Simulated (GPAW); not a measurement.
# Transmission: CN in line between two carbon chains

The transmission of CN in line between two carbon chains, at zero bias (PBE in GPAW, DZP basis). The grey steps count the channels that the perfect lead has open at each energy, the most that could pass. The atoms stand where they were built, without relaxation. Both spins are treated alike.

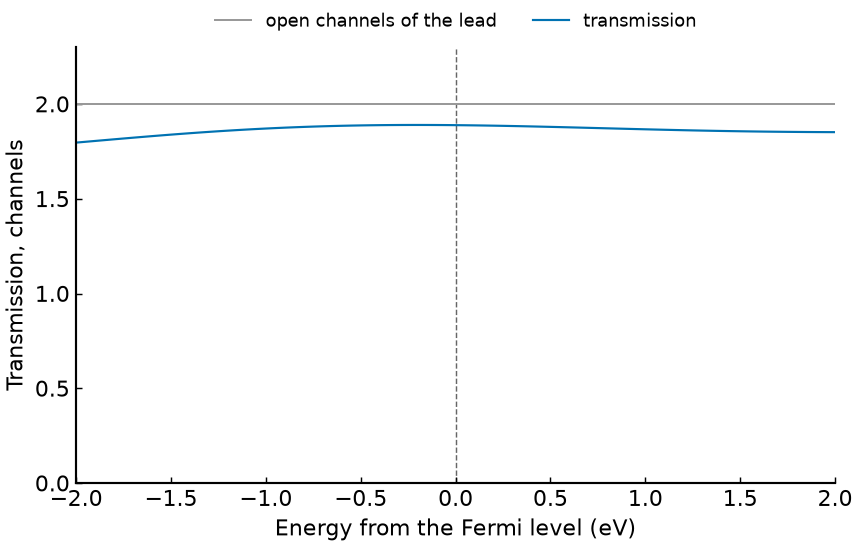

At the Fermi level the lead offers two channels for each spin, of which 1.89 get through. That makes a conductance of 1.89 G₀ (G₀ = 2e²/h). The leads are straight, evenly spaced chains, which a free chain of such atoms needn't be.

Values given without a source come from calculations.

The run (GPAW, transmission, PBE, LCAO, C13N, 14 atoms, k-mesh 1×1×4, basis dzp, transverse mesh 1×1) took 56 s on 1 thread of Arm Neoverse N1, shared host.
